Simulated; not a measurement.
Molecular dynamics, with input and output: CH$_{7}$AlO (part 1 of 3)

The run: molecular dynamics of CH$_{7}$AlO. Method and program: RKS PBE0-D4/6-31G*.

It belongs to a series of runs on one base structure; here: dynamics from the highest image of the converged band. Figures and captions count atoms from 1; the log counts them from 0 in places.

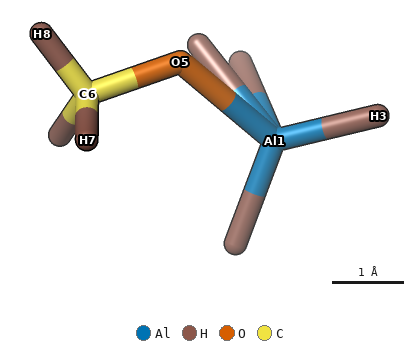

*The input geometry (stick view, seen at a tilt; atoms are numbered from 1 in the order of the input). Sticks mark near contacts.*

Bond lengths as drawn: Al–H 1.59 to 1.80 Å, Al–O 1.87 Å, C–H 1.09 to 1.10 Å and C–O 1.42 Å.

Input:
```yaml
crystal:
  periodic: [false, false, false]
  atoms:
    - { symbol: Al, position_ang: [0.147479, -0.270723, -0.20632] }
    - { symbol: H, position_ang: [-0.630773, -0.07401, 1.402254] }
    - { symbol: H, position_ang: [1.49754, 0.558863, -0.251448] }
    - { symbol: H, position_ang: [-0.978947, -0.275535, -1.329952] }
    - { symbol: O, position_ang: [0.29039, -1.926394, 0.652863] }
    - { symbol: C, position_ang: [-0.507036, -3.037593, 0.281406] }
    - { symbol: H, position_ang: [-0.145452, -3.447636, -0.667675] }
    - { symbol: H, position_ang: [-0.428283, -3.810367, 1.052171] }
    - { symbol: H, position_ang: [-1.563, -2.759191, 0.159609] }
    - { symbol: H, position_ang: [-0.316219, -1.055516, 1.35159] }
basis:
  gaussian: { orbitals: "6-31G*" }
hamiltonian:
  xc: pbe0
  dispersion: d4
md:
  timestep: 0.5
  n_steps: 200
  ensemble: nve
  temperature: 300.0
  initial_velocities: maxwell_boltzmann
  seed: 3901
```

Machine: 1 thread of Intel Xeon @ 2.90GHz (Ice Lake), 192 GiB of memory available, shared host.

Command:
```bash
dft run input.yaml --threads 1 --pin off --max-ram 2048MiB --backend cpu --events-out ev --progress --plain --runs-dir out
```

Output:
```
Engine: dft, x86_64-unknown-linux-gnu
Functional definition: PBE0
  parameter a = 0.25
  parameter kappa = 0.804
  parameter beta = 0.06672455060314922
  exchange = (1 - a)*pbe_x(kappa = kappa, mu = beta*pi^2/3) + a*exact_x
  correlation = pbe_c(beta = beta)
713 factors; integrals over basis functions are off by at most 4.6e-4 eV
mean field evaluation 1: about -9783.3073 eV, gradient 4.0e1 eV
mean field evaluation 2: about -9778.3202 eV, gradient 6.5e1 eV
mean field evaluation 4: about -9786.4430 eV, gradient 2.4e0 eV
mean field evaluation 8: about -9786.4678 eV, gradient 2.4e-2 eV
mean field -9786.46775436 eV, -359.6460564667 hartree, gradient 2.1e-5 eV, S^2 0.000000; 0 other end points of the search recorded, 0 dependent functions left out
the calculation of the forces begins
reference -9786.46778543 eV, -359.6460576083 hartree; 17, 17 occupied and 46, 46 virtual orbitals, 713 factors
md step     0: t =     0.00 fs  T =   300.0 K  F+E_penalty+E_count = -9786.58786397 eV  E_kin = 0.310224 eV  conserved = -9786.27763997 eV  (23 SCF iters)
these checks for a lower state are left out or cut short: starts, cluster_reference, orbital_swaps, neighbouring_geometries, increment
713 factors; integrals over basis functions are off by at most 4.6e-4 eV
mean field evaluation 16: about -9786.4459 eV, gradient 3.7e-3 eV
mean field -9786.45773783 eV, -359.6456883658 hartree, gradient 5.9e-5 eV, S^2 0.000000; 0 other end points of the search recorded, 0 dependent functions left out
the calculation of the forces begins
reference -9786.45776890 eV, -359.6456895079 hartree; 17, 17 occupied and 46, 46 virtual orbitals, 713 factors
md step     1: t =     0.50 fs  T =   290.4 K  F+E_penalty+E_count = -9786.57790772 eV  E_kin = 0.300301 eV  conserved = -9786.27760634 eV  (24 SCF iters)
[... from here on the SCF iterations and repeated set-up lines of each step are left out, up to the last step ...]
md step     2: t =     1.00 fs  T =   263.5 K  F+E_penalty+E_count = -9786.54955533 eV  E_kin = 0.272492 eV  conserved = -9786.27706322 eV  (24 SCF iters)
md step     3: t =     1.50 fs  T =   228.1 K  F+E_penalty+E_count = -9786.51196210 eV  E_kin = 0.235823 eV  conserved = -9786.27613922 eV  (24 SCF iters)
md step     4: t =     2.00 fs  T =   197.7 K  F+E_penalty+E_count = -9786.47972231 eV  E_kin = 0.204448 eV  conserved = -9786.27527452 eV  (24 SCF iters)
md step     5: t =     2.50 fs  T =   184.9 K  F+E_penalty+E_count = -9786.46614480 eV  E_kin = 0.191167 eV  conserved = -9786.27497784 eV  (24 SCF iters)
md step     6: t =     3.00 fs  T =   193.8 K  F+E_penalty+E_count = -9786.47579118 eV  E_kin = 0.200383 eV  conserved = -9786.27540799 eV  (24 SCF iters)
md step     7: t =     3.50 fs  T =   218.5 K  F+E_penalty+E_count = -9786.50217553 eV  E_kin = 0.225945 eV  conserved = -9786.27623078 eV  (24 SCF iters)
md step     8: t =     4.00 fs  T =   247.2 K  F+E_penalty+E_count = -9786.53259713 eV  E_kin = 0.255669 eV  conserved = -9786.27692826 eV  (24 SCF iters)
md step     9: t =     4.50 fs  T =   269.5 K  F+E_penalty+E_count = -9786.55582541 eV  E_kin = 0.278635 eV  conserved = -9786.27719010 eV  (24 SCF iters)
md step    10: t =     5.00 fs  T =   280.4 K  F+E_penalty+E_count = -9786.56700943 eV  E_kin = 0.289986 eV  conserved = -9786.27702355 eV  (24 SCF iters)
md step    11: t =     5.50 fs  T =   281.7 K  F+E_penalty+E_count = -9786.56794563 eV  E_kin = 0.291324 eV  conserved = -9786.27662149 eV  (24 SCF iters)
md step    12: t =     6.00 fs  T =   278.7 K  F+E_penalty+E_count = -9786.56440725 eV  E_kin = 0.288211 eV  conserved = -9786.27619600 eV  (24 SCF iters)
md step    13: t =     6.50 fs  T =   277.6 K  F+E_penalty+E_count = -9786.56296010 eV  E_kin = 0.287070 eV  conserved = -9786.27589013 eV  (24 SCF iters)
md step    14: t =     7.00 fs  T =   283.3 K  F+E_penalty+E_count = -9786.56869470 eV  E_kin = 0.292936 eV  conserved = -9786.27575908 eV  (24 SCF iters)
md step    15: t =     7.50 fs  T =   298.3 K  F+E_penalty+E_count = -9786.58426225 eV  E_kin = 0.308480 eV  conserved = -9786.27578210 eV  (24 SCF iters)
md step    16: t =     8.00 fs  T =   323.2 K  F+E_penalty+E_count = -9786.61008357 eV  E_kin = 0.334200 eV  conserved = -9786.27588332 eV  (24 SCF iters)
md step    17: t =     8.50 fs  T =   357.2 K  F+E_penalty+E_count = -9786.64538072 eV  E_kin = 0.369402 eV  conserved = -9786.27597855 eV  (24 SCF iters)
md step    18: t =     9.00 fs  T =   399.6 K  F+E_penalty+E_count = -9786.68928618 eV  E_kin = 0.413230 eV  conserved = -9786.27605656 eV  (24 SCF iters)
md step    19: t =     9.50 fs  T =   449.3 K  F+E_penalty+E_count = -9786.74085731 eV  E_kin = 0.464622 eV  conserved = -9786.27623501 eV  (24 SCF iters, 3 dispersion substeps)
md step    20: t =    10.00 fs  T =   503.5 K  F+E_penalty+E_count = -9786.79735166 eV  E_kin = 0.520685 eV  conserved = -9786.27666620 eV  (24 SCF iters, 3 dispersion substeps)
md step    21: t =    10.50 fs  T =   556.0 K  F+E_penalty+E_count = -9786.85223971 eV  E_kin = 0.574931 eV  conserved = -9786.27730828 eV  (24 SCF iters, 3 dispersion substeps)
md step    22: t =    11.00 fs  T =   597.9 K  F+E_penalty+E_count = -9786.89611894 eV  E_kin = 0.618293 eV  conserved = -9786.27782565 eV  (24 SCF iters, 3 dispersion substeps)
md step    23: t =    11.50 fs  T =   622.7 K  F+E_penalty+E_count = -9786.92174925 eV  E_kin = 0.643940 eV  conserved = -9786.27780966 eV  (24 SCF iters, 3 dispersion substeps)
md step    24: t =    12.00 fs  T =   631.3 K  F+E_penalty+E_count = -9786.92996485 eV  E_kin = 0.652827 eV  conserved = -9786.27713817 eV  (24 SCF iters, 3 dispersion substeps)
md step    25: t =    12.50 fs  T =   633.6 K  F+E_penalty+E_count = -9786.93130561 eV  E_kin = 0.655170 eV  conserved = -9786.27613551 eV  (24 SCF iters, 3 dispersion substeps)
md step    26: t =    13.00 fs  T =   643.8 K  F+E_penalty+E_count = -9786.94109624 eV  E_kin = 0.665717 eV  conserved = -9786.27537942 eV  (24 SCF iters, 3 dispersion substeps)
md step    27: t =    13.50 fs  T =   672.6 K  F+E_penalty+E_count = -9786.97085424 eV  E_kin = 0.695570 eV  conserved = -9786.27528460 eV  (24 SCF iters, 3 dispersion substeps)
md step    28: t =    14.00 fs  T =   721.6 K  F+E_penalty+E_count = -9787.02206805 eV  E_kin = 0.746242 eV  conserved = -9786.27582571 eV  (24 SCF iters, 3 dispersion substeps)
md step    29: t =    14.50 fs  T =   783.0 K  F+E_penalty+E_count = -9787.08637223 eV  E_kin = 0.809718 eV  conserved = -9786.27665401 eV  (24 SCF iters, 3 dispersion substeps)
md step    30: t =    15.00 fs  T =   844.4 K  F+E_penalty+E_count = -9787.15062815 eV  E_kin = 0.873205 eV  conserved = -9786.27742280 eV  (23 SCF iters, 3 dispersion substeps)
md step    31: t =    15.50 fs  T =   893.9 K  F+E_penalty+E_count = -9787.20232811 eV  E_kin = 0.924378 eV  conserved = -9786.27794974 eV  (24 SCF iters, 3 dispersion substeps)
md step    32: t =    16.00 fs  T =   923.2 K  F+E_penalty+E_count = -9787.23282276 eV  E_kin = 0.954693 eV  conserved = -9786.27812947 eV  (24 SCF iters, 3 dispersion substeps)
md step    33: t =    16.50 fs  T =   929.9 K  F+E_penalty+E_count = -9787.23936011 eV  E_kin = 0.961540 eV  conserved = -9786.27781963 eV  (24 SCF iters, 3 dispersion substeps)
md step    34: t =    17.00 fs  T =   919.0 K  F+E_penalty+E_count = -9787.22725162 eV  E_kin = 0.950298 eV  conserved = -9786.27695351 eV  (24 SCF iters, 3 dispersion substeps)
md step    35: t =    17.50 fs  T =   903.7 K  F+E_penalty+E_count = -9787.21032668 eV  E_kin = 0.934477 eV  conserved = -9786.27584948 eV  (24 SCF iters, 3 dispersion substeps)
md step    36: t =    18.00 fs  T =   899.7 K  F+E_penalty+E_count = -9787.20555357 eV  E_kin = 0.930335 eV  conserved = -9786.27521828 eV  (24 SCF iters, 3 dispersion substeps)
md step    37: t =    18.50 fs  T =   915.8 K  F+E_penalty+E_count = -9787.22249616 eV  E_kin = 0.946999 eV  conserved = -9786.27549732 eV  (24 SCF iters, 3 dispersion substeps)
md step    38: t =    19.00 fs  T =   948.4 K  F+E_penalty+E_count = -9787.25707204 eV  E_kin = 0.980748 eV  conserved = -9786.27632437 eV  (24 SCF iters, 3 dispersion substeps)
md step    39: t =    19.50 fs  T =   986.1 K  F+E_penalty+E_count = -9787.29666555 eV  E_kin = 1.019658 eV  conserved = -9786.27700796 eV  (23 SCF iters, 3 dispersion substeps)
md step    40: t =    20.00 fs  T =  1018.3 K  F+E_penalty+E_count = -9787.33026299 eV  E_kin = 1.053014 eV  conserved = -9786.27724945 eV  (23 SCF iters, 3 dispersion substeps)
md step    41: t =    20.50 fs  T =  1040.7 K  F+E_penalty+E_count = -9787.35340726 eV  E_kin = 1.076206 eV  conserved = -9786.27720163 eV  (24 SCF iters, 3 dispersion substeps)
md step    42: t =    21.00 fs  T =  1053.4 K  F+E_penalty+E_count = -9787.36644147 eV  E_kin = 1.089323 eV  conserved = -9786.27711824 eV  (24 SCF iters, 3 dispersion substeps)
md step    43: t =    21.50 fs  T =  1057.6 K  F+E_penalty+E_count = -9787.37078644 eV  E_kin = 1.093680 eV  conserved = -9786.27710681 eV  (24 SCF iters, 3 dispersion substeps)
md step    44: t =    22.00 fs  T =  1054.1 K  F+E_penalty+E_count = -9787.36715624 eV  E_kin = 1.090052 eV  conserved = -9786.27710436 eV  (23 SCF iters, 3 dispersion substeps)
md step    45: t =    22.50 fs  T =  1043.8 K  F+E_penalty+E_count = -9787.35633243 eV  E_kin = 1.079333 eV  conserved = -9786.27699934 eV  (24 SCF iters, 3 dispersion substeps)
md step    46: t =    23.00 fs  T =  1028.8 K  F+E_penalty+E_count = -9787.34060940 eV  E_kin = 1.063831 eV  conserved = -9786.27677850 eV  (24 SCF iters, 3 dispersion substeps)
md step    47: t =    23.50 fs  T =  1012.7 K  F+E_penalty+E_count = -9787.32379237 eV  E_kin = 1.047230 eV  conserved = -9786.27656238 eV  (24 SCF iters, 3 dispersion substeps)
md step    48: t =    24.00 fs  T =   999.0 K  F+E_penalty+E_count = -9787.30952180 eV  E_kin = 1.033062 eV  conserved = -9786.27645975 eV  (24 SCF iters, 3 dispersion substeps)
md step    49: t =    24.50 fs  T =   989.8 K  F+E_penalty+E_count = -9787.29995690 eV  E_kin = 1.023558 eV  conserved = -9786.27639908 eV  (23 SCF iters, 3 dispersion substeps)
md step    50: t =    25.00 fs  T =   986.7 K  F+E_penalty+E_count = -9787.29666439 eV  E_kin = 1.020369 eV  conserved = -9786.27629584 eV  (24 SCF iters, 3 dispersion substeps)
md step    51: t =    25.50 fs  T =   991.1 K  F+E_penalty+E_count = -9787.30121258 eV  E_kin = 1.024828 eV  conserved = -9786.27638476 eV  (24 SCF iters, 3 dispersion substeps)
md step    52: t =    26.00 fs  T =  1000.5 K  F+E_penalty+E_count = -9787.31156870 eV  E_kin = 1.034616 eV  conserved = -9786.27695298 eV  (24 SCF iters, 3 dispersion substeps)
md step    53: t =    26.50 fs  T =  1006.4 K  F+E_penalty+E_count = -9787.31843759 eV  E_kin = 1.040723 eV  conserved = -9786.27771444 eV  (24 SCF iters, 3 dispersion substeps)
md step    54: t =    27.00 fs  T =   997.7 K  F+E_penalty+E_count = -9787.30966867 eV  E_kin = 1.031654 eV  conserved = -9786.27801496 eV  (23 SCF iters, 3 dispersion substeps)
md step    55: t =    27.50 fs  T =   969.2 K  F+E_penalty+E_count = -9787.27983808 eV  E_kin = 1.002255 eV  conserved = -9786.27758335 eV  (24 SCF iters, 3 dispersion substeps)
md step    56: t =    28.00 fs  T =   926.4 K  F+E_penalty+E_count = -9787.23465874 eV  E_kin = 0.957968 eV  conserved = -9786.27669103 eV  (24 SCF iters, 3 dispersion substeps)
md step    57: t =    28.50 fs  T =   881.5 K  F+E_penalty+E_count = -9787.18734047 eV  E_kin = 0.911557 eV  conserved = -9786.27578323 eV  (24 SCF iters, 3 dispersion substeps)
md step    58: t =    29.00 fs  T =   847.7 K  F+E_penalty+E_count = -9787.15180756 eV  E_kin = 0.876622 eV  conserved = -9786.27518516 eV  (22 SCF iters, 3 dispersion substeps)
md step    59: t =    29.50 fs  T =   833.9 K  F+E_penalty+E_count = -9787.13738697 eV  E_kin = 0.862340 eV  conserved = -9786.27504665 eV  (23 SCF iters, 3 dispersion substeps)
md step    60: t =    30.00 fs  T =   842.2 K  F+E_penalty+E_count = -9787.14624640 eV  E_kin = 0.870852 eV  conserved = -9786.27539438 eV  (23 SCF iters, 3 dispersion substeps)
md step    61: t =    30.50 fs  T =   867.2 K  F+E_penalty+E_count = -9787.17292356 eV  E_kin = 0.896768 eV  conserved = -9786.27615567 eV  (24 SCF iters, 3 dispersion substeps)
md step    62: t =    31.00 fs  T =   897.9 K  F+E_penalty+E_count = -9787.20558122 eV  E_kin = 0.928469 eV  conserved = -9786.27711193 eV  (24 SCF iters, 3 dispersion substeps)
md step    63: t =    31.50 fs  T =   920.5 K  F+E_penalty+E_count = -9787.22969515 eV  E_kin = 0.951828 eV  conserved = -9786.27786686 eV  (24 SCF iters, 3 dispersion substeps)
md step    64: t =    32.00 fs  T =   924.9 K  F+E_penalty+E_count = -9787.23437883 eV  E_kin = 0.956397 eV  conserved = -9786.27798166 eV  (24 SCF iters, 3 dispersion substeps)
md step    65: t =    32.50 fs  T =   910.4 K  F+E_penalty+E_count = -9787.21882836 eV  E_kin = 0.941469 eV  conserved = -9786.27735896 eV  (24 SCF iters, 3 dispersion substeps)
md step    66: t =    33.00 fs  T =   886.5 K  F+E_penalty+E_count = -9787.19322398 eV  E_kin = 0.916709 eV  conserved = -9786.27651465 eV  (24 SCF iters, 3 dispersion substeps)
md step    67: t =    33.50 fs  T =   865.3 K  F+E_penalty+E_count = -9787.17085601 eV  E_kin = 0.894739 eV  conserved = -9786.27611740 eV  (24 SCF iters, 3 dispersion substeps)
md step    68: t =    34.00 fs  T =   853.1 K  F+E_penalty+E_count = -9787.15838871 eV  E_kin = 0.882163 eV  conserved = -9786.27622591 eV  (24 SCF iters, 3 dispersion substeps)
md step    69: t =    34.50 fs  T =   849.3 K  F+E_penalty+E_count = -9787.15462884 eV  E_kin = 0.878195 eV  conserved = -9786.27643412 eV  (24 SCF iters, 3 dispersion substeps)
md step    70: t =    35.00 fs  T =   850.6 K  F+E_penalty+E_count = -9787.15611831 eV  E_kin = 0.879573 eV  conserved = -9786.27654566 eV  (24 SCF iters, 3 dispersion substeps)
md step    71: t =    35.50 fs  T =   854.7 K  F+E_penalty+E_count = -9787.16046638 eV  E_kin = 0.883832 eV  conserved = -9786.27663451 eV  (24 SCF iters, 3 dispersion substeps)
md step    72: t =    36.00 fs  T =   859.8 K  F+E_penalty+E_count = -9787.16580281 eV  E_kin = 0.889072 eV  conserved = -9786.27673072 eV  (24 SCF iters, 3 dispersion substeps)
md step    73: t =    36.50 fs  T =   864.1 K  F+E_penalty+E_count = -9787.17029558 eV  E_kin = 0.893524 eV  conserved = -9786.27677146 eV  (24 SCF iters, 3 dispersion substeps)
md step    74: t =    37.00 fs  T =   866.5 K  F+E_penalty+E_count = -9787.17282247 eV  E_kin = 0.896080 eV  conserved = -9786.27674257 eV  (24 SCF iters, 3 dispersion substeps)
md step    75: t =    37.50 fs  T =   866.9 K  F+E_penalty+E_count = -9787.17314518 eV  E_kin = 0.896416 eV  conserved = -9786.27672922 eV  (24 SCF iters, 3 dispersion substeps)
md step    76: t =    38.00 fs  T =   864.5 K  F+E_penalty+E_count = -9787.17080058 eV  E_kin = 0.893977 eV  conserved = -9786.27682323 eV  (24 SCF iters, 3 dispersion substeps)
md step    77: t =    38.50 fs  T =   857.7 K  F+E_penalty+E_count = -9787.16394721 eV  E_kin = 0.886965 eV  conserved = -9786.27698178 eV  (24 SCF iters, 3 dispersion substeps)
md step    78: t =    39.00 fs  T =   844.5 K  F+E_penalty+E_count = -9787.15026752 eV  E_kin = 0.873302 eV  conserved = -9786.27696550 eV  (24 SCF iters, 3 dispersion substeps)
md step    79: t =    39.50 fs  T =   826.0 K  F+E_penalty+E_count = -9787.13066834 eV  E_kin = 0.854182 eV  conserved = -9786.27648677 eV  (24 SCF iters, 3 dispersion substeps)
md step    80: t =    40.00 fs  T =   810.0 K  F+E_penalty+E_count = -9787.11320303 eV  E_kin = 0.837596 eV  conserved = -9786.27560693 eV  (24 SCF iters, 3 dispersion substeps)
md step    81: t =    40.50 fs  T =   808.9 K  F+E_penalty+E_count = -9787.11145587 eV  E_kin = 0.836475 eV  conserved = -9786.27498085 eV  (22 SCF iters, 3 dispersion substeps)
md step    82: t =    41.00 fs  T =   831.0 K  F+E_penalty+E_count = -9787.13465582 eV  E_kin = 0.859355 eV  conserved = -9786.27530130 eV  (21 SCF iters, 3 dispersion substeps)
md step    83: t =    41.50 fs  T =   871.7 K  F+E_penalty+E_count = -9787.17785869 eV  E_kin = 0.901438 eV  conserved = -9786.27642066 eV  (24 SCF iters, 3 dispersion substeps)
md step    84: t =    42.00 fs  T =   915.4 K  F+E_penalty+E_count = -9787.22409276 eV  E_kin = 0.946572 eV  conserved = -9786.27752071 eV  (24 SCF iters, 3 dispersion substeps)
md step    85: t =    42.50 fs  T =   946.0 K  F+E_penalty+E_count = -9787.25622529 eV  E_kin = 0.978195 eV  conserved = -9786.27803016 eV  (24 SCF iters, 3 dispersion substeps)
md step    86: t =    43.00 fs  T =   955.4 K  F+E_penalty+E_count = -9787.26592403 eV  E_kin = 0.987987 eV  conserved = -9786.27793653 eV  (24 SCF iters, 3 dispersion substeps)
md step    87: t =    43.50 fs  T =   944.9 K  F+E_penalty+E_count = -9787.25454357 eV  E_kin = 0.977087 eV  conserved = -9786.27745685 eV  (24 SCF iters, 3 dispersion substeps)
md step    88: t =    44.00 fs  T =   921.8 K  F+E_penalty+E_count = -9787.22998793 eV  E_kin = 0.953217 eV  conserved = -9786.27677135 eV  (24 SCF iters, 3 dispersion substeps)
md step    89: t =    44.50 fs  T =   896.9 K  F+E_penalty+E_count = -9787.20354433 eV  E_kin = 0.927493 eV  conserved = -9786.27605142 eV  (24 SCF iters, 3 dispersion substeps)
md step    90: t =    45.00 fs  T =   881.1 K  F+E_penalty+E_count = -9787.18675027 eV  E_kin = 0.911174 eV  conserved = -9786.27557592 eV  (24 SCF iters, 3 dispersion substeps)
md step    91: t =    45.50 fs  T =   881.2 K  F+E_penalty+E_count = -9787.18694353 eV  E_kin = 0.911279 eV  conserved = -9786.27566436 eV  (24 SCF iters, 3 dispersion substeps)
md step    92: t =    46.00 fs  T =   895.8 K  F+E_penalty+E_count = -9787.20265711 eV  E_kin = 0.926283 eV  conserved = -9786.27637424 eV  (24 SCF iters, 3 dispersion substeps)
md step    93: t =    46.50 fs  T =   914.8 K  F+E_penalty+E_count = -9787.22320978 eV  E_kin = 0.945940 eV  conserved = -9786.27726938 eV  (24 SCF iters, 3 dispersion substeps)
md step    94: t =    47.00 fs  T =   926.2 K  F+E_penalty+E_count = -9787.23545244 eV  E_kin = 0.957801 eV  conserved = -9786.27765176 eV  (24 SCF iters, 3 dispersion substeps)
md step    95: t =    47.50 fs  T =   925.1 K  F+E_penalty+E_count = -9787.23386530 eV  E_kin = 0.956634 eV  conserved = -9786.27723134 eV  (24 SCF iters, 3 dispersion substeps)
md step    96: t =    48.00 fs  T =   916.6 K  F+E_penalty+E_count = -9787.22437294 eV  E_kin = 0.947824 eV  conserved = -9786.27654868 eV  (24 SCF iters, 3 dispersion substeps)
md step    97: t =    48.50 fs  T =   909.1 K  F+E_penalty+E_count = -9787.21646112 eV  E_kin = 0.940072 eV  conserved = -9786.27638895 eV  (24 SCF iters, 3 dispersion substeps)
md step    98: t =    49.00 fs  T =   904.6 K  F+E_penalty+E_count = -9787.21216955 eV  E_kin = 0.935387 eV  conserved = -9786.27678280 eV  (24 SCF iters, 3 dispersion substeps)
md step    99: t =    49.50 fs  T =   897.9 K  F+E_penalty+E_count = -9787.20554962 eV  E_kin = 0.928461 eV  conserved = -9786.27708902 eV  (24 SCF iters, 3 dispersion substeps)
md step   100: t =    50.00 fs  T =   884.6 K  F+E_penalty+E_count = -9787.19167072 eV  E_kin = 0.914778 eV  conserved = -9786.27689254 eV  (24 SCF iters, 3 dispersion substeps)
md step   101: t =    50.50 fs  T =   867.1 K  F+E_penalty+E_count = -9787.17297097 eV  E_kin = 0.896642 eV  conserved = -9786.27632900 eV  (24 SCF iters, 3 dispersion substeps)
md step   102: t =    51.00 fs  T =   852.9 K  F+E_penalty+E_count = -9787.15769094 eV  E_kin = 0.881928 eV  conserved = -9786.27576341 eV  (24 SCF iters, 3 dispersion substeps)
```

The PBE0-D4/6-31G* dynamics run behind this (10 atoms in its input) took 6.7 min on one thread of Intel Xeon Platinum 8375C (Ice Lake). The machine was shared with other jobs. The program was a development build.
